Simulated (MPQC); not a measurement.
**C2N2 (bisisocyanide) at 6 levels**

Wanted: a comparison of 6 runs (HF/STO-3G, HF/3-21G, PBE/3-21G, B3LYP/6-31G*, PBE0/def2-SVP, MP2/def2-SVP) of C2N2 (bisisocyanide). 

The calculation is run with MPQC 2.3.1.

1 further run of the same task is left out (set aside as unsound or not needed).

## Step 1: The structure to begin with

The species is C2N2 (4 atoms), meant as a singlet with charge 0. SMILES: `[C-]#[N+][N+]#[C-]`. The shape is that of a GFN2-xTB optimisation.

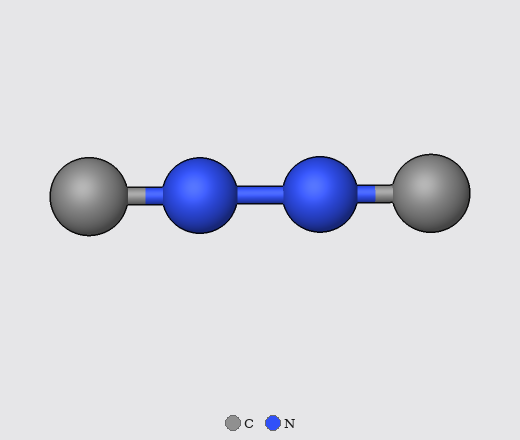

Viewed from a chosen angle; carbon grey, nitrogen blue.

## Step 2: Energy and forces at HF/STO-3G (run 1)

input.in reads:

```
% emacs should use -*- KeyVal -*- mode
molecule<Molecule>: (
  symmetry = c1
  unit = angstrom
  { atoms geometry } = {
    C  [ -0.609790     1.674090     0.264450 ]
    N  [ -0.214360     0.588630     0.092920 ]
    N  [ 0.214160    -0.588700    -0.093000 ]
    C  [ 0.609980    -1.674030    -0.264370 ]
  }
)
basis<GaussianBasisSet>: (
  name = "STO-3G"
  molecule = $:molecule
  basisdir = "."
  puream = yes
)
mpqc: (
  checkpoint = no
  savestate = no
  restart = no
  do_energy = yes
  do_gradient = yes
  optimize = no
  mole<CLHF>: (
    molecule = $:molecule
    basis = $:basis
    total_charge = 0
    memory = 1000000000
    print_evals = yes
    print_npa = yes
    maxiter = 120
    value_accuracy = 1e-08
    guess_wavefunction<CLHF>: (
      molecule = $:molecule
      total_charge = 0
      memory = 1000000000
      value_accuracy = 1e-3
      basis<GaussianBasisSet>: (
        name = "STO-2G"
        molecule = $:molecule
      )
    )
  )
)
```

The basis set STO-3G is read from a file made from the Basis Set Exchange's data (not shown).

Command:

```bash
$ mpqc input.in > input.out
```

What it wrote:

```text
MPQC: Massively Parallel Quantum Chemistry
[...]
      CLSCF::init: total charge = 0
[...]
      nbasis = 20
[...]
      iter     1 energy = -174.1233923197 delta = 4.23450e-01
[...]
  LUMO is    14   A =   0.238996
  total scf energy = -182.1010068279
[...]
Value of the MolecularEnergy: -182.1010068279
  Gradient of the MolecularEnergy:
      1    0.0137600745
      2   -0.0378024764
      3   -0.0059698931
      4    0.0232440650
      5   -0.0637705439
      6   -0.0100730573
      7   -0.0232312201
      8    0.0637377451
      9    0.0100681608
     10   -0.0137729195
     11    0.0378352751
     12    0.0059747896
[...]
      symmetry = c1
[...]
```

Wall time 0.24 s (1 thread of Intel Xeon 6975P-C (Granite Rapids), shared host).

## Step 3: Energy and forces at HF/3-21G (run 2)

job.in reads:

```
% emacs should use -*- KeyVal -*- mode
molecule<Molecule>: (
  symmetry = c1
  unit = angstrom
  { atoms geometry } = {
    C  [ -0.609790 1.674090 0.264450 ]
    N  [ -0.214360 0.588630 0.092920 ]
    N  [ 0.214160 -0.588700 -0.093000 ]
    C  [ 0.609980 -1.674030 -0.264370 ]
  }
)
basis<GaussianBasisSet>: (
  name = "3-21G"
  molecule = $:molecule
  basisdir = "."
  puream = yes
)
mpqc: (
  checkpoint = no
  savestate = no
  restart = no
  do_energy = yes
  do_gradient = yes
  optimize = no
  mole<CLHF>: (
    molecule = $:molecule
    basis = $:basis
    total_charge = 0
    memory = 1000000000
    print_evals = yes
    print_npa = yes
    maxiter = 120
    value_accuracy = 1e-08
    guess_wavefunction<CLHF>: (
      molecule = $:molecule
      total_charge = 0
      memory = 1000000000
      value_accuracy = 1e-3
      basis<GaussianBasisSet>: (
        name = "3-21G"
        molecule = $:molecule
      )
    )
  )
)
```

The basis set 3-21G is read from a file made from the Basis Set Exchange's data (not shown).

Command:

```bash
$ mpqc -o job.out job.in
```

What it wrote:

```text
MPQC: Massively Parallel Quantum Chemistry
[...]
      CLSCF::init: total charge = 0
[...]
      nbasis = 36
[...]
      iter     1 energy = -182.3396695369 delta = 1.85526e-01
[...]
  LUMO is    14   A =   0.108320
  total scf energy = -183.4473682931
[...]
Value of the MolecularEnergy: -183.4473682931
  Gradient of the MolecularEnergy:
      1   -0.0021224458
      2    0.0057966635
      3    0.0009194298
      4    0.0075424538
      5   -0.0206019845
      6   -0.0032600826
      7   -0.0075462444
      8    0.0205719859
      9    0.0032506491
     10    0.0021262365
     11   -0.0057666649
     12   -0.0009099963
[...]
      symmetry = c1
[...]
```

It took 0.36 s on 1 thread of Intel Xeon 6975P-C (Granite Rapids), shared host.

Run 3 isn't shown in full; the table further down has it.

## Step 4: Energy and forces at B3LYP/6-31G(d) (spherical functions) (run 4)

run.in reads:

```
molecule<Molecule>: (
  symmetry = c1
  unit = bohr
  { atoms geometry } = {
    C  [ -1.15233609   3.16357161   0.49973807 ]
    N  [ -0.40508169   1.11234949   0.17559335 ]
    N  [ 0.40470375  -1.11248177  -0.17574453 ]
    C  [ 1.15269514  -3.16345822  -0.49958690 ]
  }
)
basis<GaussianBasisSet>: (
  name = "6-31G*"
  molecule = $:molecule
  basisdir = "."
  puream = yes
)
mpqc: (
  checkpoint = no
  savestate = no
  restart = no
  do_energy = yes
  do_gradient = yes
  optimize = no
  mole<CLKS>: (
    molecule = $:molecule
    basis = $:basis
    total_charge = 0
    memory = 1000000000
    print_evals = yes
    print_npa = yes
    maxiter = 120
    value_accuracy = 1e-08
    functional<StdDenFunctional>: ( name = "B3LYP" )
    integrator<RadialAngularIntegrator>: ( grid = xfine )
    guess_wavefunction<CLHF>: (
      molecule = $:molecule
      total_charge = 0
      memory = 1000000000
      value_accuracy = 1e-3
      basis<GaussianBasisSet>: (
        name = "STO-3G"
        molecule = $:molecule
      )
    )
  )
)
```

The basis set 6-31G* is read from a file made from the Basis Set Exchange's data (not shown).

Command:

```bash
$ mpqc -o run.out run.in
```

What it wrote:

```text
MPQC: Massively Parallel Quantum Chemistry
[...]
      CLSCF::init: total charge = 0
[...]
      nbasis = 20
[...]
      iter     1 energy = -181.7892765860 delta = 4.14726e-01
[...]
  Integrated electron density error = -0.000361847129
  iter     1 energy = -185.2817382049 delta = 1.35505e-01
  Integrated electron density error = 0.000005040785
  iter     2 energy = -185.5278738518 delta = 4.37227e-02
[...]
  Integrated electron density error = 0.000000002550
  iter    10 energy = -185.5350527693 delta = 2.71853e-07
  Integrated electron density error = 0.000000002550
  iter    11 energy = -185.5350527693 delta = 4.71580e-08
  Integrated electron density error = 0.000000002551
  iter    12 energy = -185.5350527693 delta = 1.04292e-08
[...]
  LUMO is    14   A =  -0.061465
  total scf energy = -185.5350527693
[...]
  Integrated electron density error = 0.000000001940
  Total Gradient:
[...]
Value of the MolecularEnergy: -185.5350527693
  Gradient of the MolecularEnergy:
      1    0.0140841796
      2   -0.0386748539
      3   -0.0061093385
      4   -0.0087228556
      5    0.0239982613
      6    0.0037899542
      7    0.0087371748
      8   -0.0240226730
      9   -0.0037920884
     10   -0.0140984988
     11    0.0386992656
     12    0.0061114726
[...]
        symmetry = c1
[...]
```

Run time: 11 s. Hardware: 1 thread of Intel Xeon 6975P-C (Granite Rapids), shared host; peak memory 0.15 GiB.

Run 5 isn't shown in full; the table further down has it.

## Step 5: Energy and gradient at MP2/def2-SVP (run 6)

input.in reads:

```
molecule<Molecule>: (
    symmetry = c1
    unit = angstrom
    { atoms geometry } = {
        C  [ -0.609790 1.674090 0.264450 ]
        N  [ -0.214360 0.588630 0.092920 ]
        N  [ 0.214160 -0.588700 -0.093000 ]
        C  [ 0.609980 -1.674030 -0.264370 ]
    }
)
basis<GaussianBasisSet>: (
    name = "def2-SVP"
    molecule = $:molecule
    basisdir = "."
    puream = yes
)
mpqc: (
    checkpoint = no
    savestate = no
    restart = no
    do_energy = yes
    do_gradient = yes
    optimize = no
    mole<MBPT2>: (
        molecule = $:molecule
        basis = $:basis
        memory = 1000000000
        method = mp
        nfzc = 4
        reference<CLHF>: (
            molecule = $:molecule
            basis = $:basis
            total_charge = 0
            memory = 1000000000
            print_evals = yes
            maxiter = 120
            value_accuracy = 1e-08
            guess_wavefunction<CLHF>: (
                molecule = $:molecule
                total_charge = 0
                memory = 1000000000
                value_accuracy = 1e-3
                basis<GaussianBasisSet>: (
                    name = "MINI (Huzinaga)"
                    molecule = $:molecule
                )
            )
        )
    )
)
```

The basis set def2-SVP is read from a file made from the Basis Set Exchange's data (not shown).

Command:

```bash
$ mpqc input.in > input.out
```

What it wrote:

```text
MPQC: Massively Parallel Quantum Chemistry
[...]
      CLSCF::init: total charge = 0
[...]
      nbasis = 20
[...]
      iter     1 energy = -182.8167632081 delta = 4.07878e-01
[...]
  LUMO is    14   A =   0.091774
  total scf energy = -184.3424535684
[...]
  MP2 correlation energy [au]:         -0.526219661492
  MP2 energy [au]:                   -184.868673229941
[...]
Value of the MolecularEnergy: -184.8686732299
  Gradient of the MolecularEnergy:
      1    0.0176769078
      2   -0.0485436826
      3   -0.0076682674
      4   -0.0127964913
      5    0.0352006101
      6    0.0055591525
      7    0.0128136689
      8   -0.0352243445
      9   -0.0055601824
     10   -0.0176940854
     11    0.0485674171
     12    0.0076692973
[...]
        symmetry = c1
[...]
```

Wall time 4.2 s (1 thread of Intel Xeon 6975P-C (Granite Rapids), shared host); peak memory 0.24 GiB.

## Step 6: Overview of the runs

| run | level | starting guess | integration grid | energy (Eh) | HOMO energy (eV) | LUMO energy (eV) | HOMO–LUMO gap (eV) | wall time |
| --- | --- | --- | --- | --- | --- | --- | --- | --- |
| 1 | HF/STO-3G | STO-2G | – | -182.101007 | -11.27 | 6.50 | 17.77 | 0.24 s |
| 2 | HF/3-21G | 3-21G | – | -183.447368 | -13.04 | 2.95 | 15.99 | 0.36 s |
| 3 | PBE/3-21G | STO-3G | xfine | -184.290240 | -7.83 | -2.44 | 5.39 | 5.4 s |
| 4 | B3LYP/6-31G* (spherical functions) | STO-3G | xfine | -185.535053 | -9.38 | -1.67 | 7.70 | 11 s |
| 5 | PBE0/def2-SVP | huckel STO-3G | xfine | -185.186735 | -9.88 | -1.79 | 8.08 | 13 s |
| 6 | MP2/def2-SVP | MINI (Huzinaga) | – | -184.868673 | -13.30 | 2.50 | 15.80 | 4.2 s |

## Step 7: Outcome

| quantity | value |
| --- | --- |
| run 6: total energy | -184.86867 Eh |
| run 6: HOMO energy (Hartree–Fock orbitals) | -13.30 eV |
| run 6: LUMO energy (Hartree–Fock orbitals) | 2.50 eV |
| run 6: HOMO–LUMO gap (Hartree–Fock orbitals) | 15.80 eV |
| run 6: correlation energy (4 core orbitals frozen) | -526.2 mEh |
| run 6: largest force on an atom | 2.687 eV/Å |

**Reading.** Over runs 1, 2, 3, 4, 5 the HOMO–LUMO gap runs from 5.39 eV (PBE/3-21G) to 17.77 eV (HF/STO-3G). The two ends differ in method and basis. Totals of different functionals can't be ranked against each other. In run 1 the basis is minimal, so the values are rough. All runs together took 35 s, the longest 13 s.
